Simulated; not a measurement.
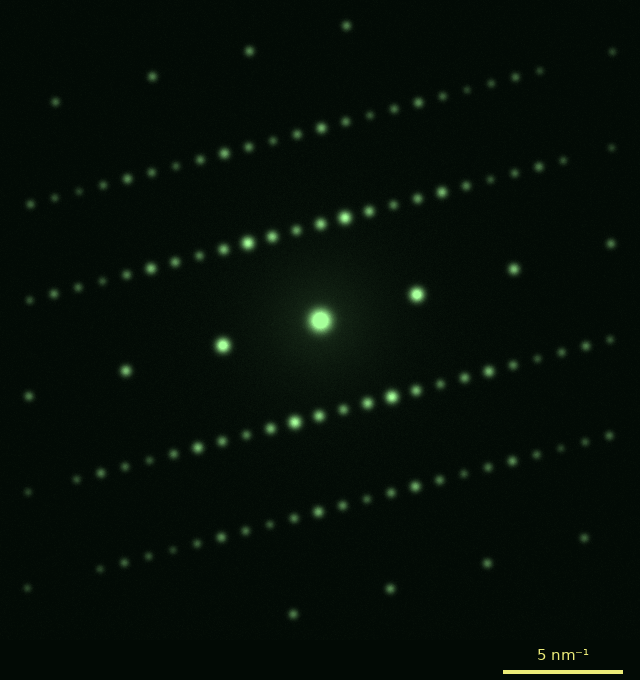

The pattern is a kinematic simulation for 300 kV electrons (no multiple scattering; isotropic B = 1 Å²).

It belongs to Ti, space group P6_3/mmc (No. 194), a = 2.955 Å, c = 9.456 Å (hexagonal axes). Structure: the end point of a relaxation with DFT, revPBE, plane waves (420 eV) with PAW, scalar-relativistic; the starting structure was generated, so it need not be a known form of this composition.

```cif
data_structure
_symmetry_space_group_name_H-M 'P6_3/mmc'
_symmetry_Int_Tables_number 194
_cell_length_a 2.9549
_cell_length_b 2.9549
_cell_length_c 9.4556
_cell_angle_alpha 90.000
_cell_angle_beta 90.000
_cell_angle_gamma 120.000
_cell_volume 71.50
loop_
_atom_site_label
_atom_site_type_symbol
_atom_site_symmetry_multiplicity
_atom_site_Wyckoff_symbol
_atom_site_fract_x
_atom_site_fract_y
_atom_site_fract_z
_atom_site_occupancy
Ti1 Ti 2 a 0.00000 0.00000 0.00000 1
Ti2 Ti 2 c 0.33333 0.66667 0.25000 1
```

Q: Measure the pattern against the scale bar and name the zone.

A: The spots form a rectangular net whose two shortest vectors correspond to d = 9.46 Å and 2.56 Å, 90.0° apart. They index as 0 0 1 (itself extinct) and 0 1 0, so the zone axis is ±[100] (or an equivalent direction of <100>).

Q: Which reflections of this zone are missing, and why?

A: A screw axis and a glide plane both extinguish reflections such as 0 0 1, 0 0 3, 0 0 5; reflections such as 0 3 -1, 0 3 1, 0 3 -3 are allowed by the space group but vanish because the atoms sit on special positions; reflections such as 0 0 2, 0 0 6, 0 0 10 are allowed by the space group alone, but for these atoms absent or too weak to see. In a thicker crystal double diffraction can put intensity into those places emptied by glide planes or screw axes that lie on the net of the visible spots, but never into those emptied by centring.

The revPBE relaxation behind this (4 atoms in its input) took 13 s of wall time on 2 threads of Arm Neoverse V2. The host was shared with other jobs. The program was a development build.
